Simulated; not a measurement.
Single-point calculation of C2H4SZn

The run: single-point calculation of C2H4SZn. Method and program: RHF, bccd_t/def2-SVPD.

The geometry comes from this level: PBE0-D4/def2-TZVP.

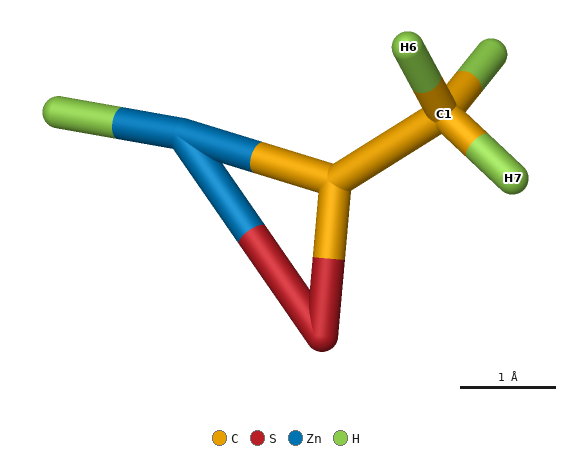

*The structure (stick view, seen at a tilt; atoms are numbered from 1 in the order of the input). Sticks mark near contacts.*

Bond lengths as drawn: C–C 1.48 Å, C–H 1.09 to 1.10 Å, C–S 1.63 Å, C–Zn 1.94 Å, H–Zn 1.53 Å and S–Zn 2.75 Å.

**Input**
```yaml
crystal:
  periodic: [false, false, false]
  atoms:
    - {symbol: C, position_ang: [0.157845, 1.211035, -0.246330]}
    - {symbol: C, position_ang: [0.320093, -0.230528, 0.044792]}
    - {symbol: S, position_ang: [1.775464, -0.957645, 0.183259]}
    - {symbol: Zn, position_ang: [-0.856305, -1.743387, 0.358568]}
    - {symbol: H, position_ang: [-0.435715, 1.335989, -1.159195]}
    - {symbol: H, position_ang: [-0.428282, 1.682472, 0.550789]}
    - {symbol: H, position_ang: [1.114600, 1.729068, -0.355588]}
    - {symbol: H, position_ang: [-1.647700, -3.026994, 0.623694]}
basis:
  gaussian: {orbitals: def2-SVPD}
hamiltonian: {xc: {name: HF}, pseudopotentials: {relativity: scalar}}
correlation: {method: bccd_t, electrons: outside_noble_gas}
accuracy: high
scf: {max_iter: 3}
```

Hardware: 4 threads of Arm Neoverse V1, 23 GiB of memory available, shared host.

Launch command:
```bash
dft run in.yaml --threads 4 --pin off --events-out ev --progress --plain --max-ram 10444MiB
```

**Output**
```
Error: invalid value for `basis.gaussian`: such a run doesn't read scf.max_iter; remove what it names
```

**Outcome**

```csv
quantity,value
outcome,refused by the program
```

The input was spoiled on purpose: key. The program refused the input: “invalid value for `basis.gaussian`: such a run doesn't read scf.max_iter; remove what it names”

The run behind this (8 atoms in its input) lasted 0.05 s of wall time on 4 threads of Arm Neoverse V1. The machine was shared, and the program was a development build.
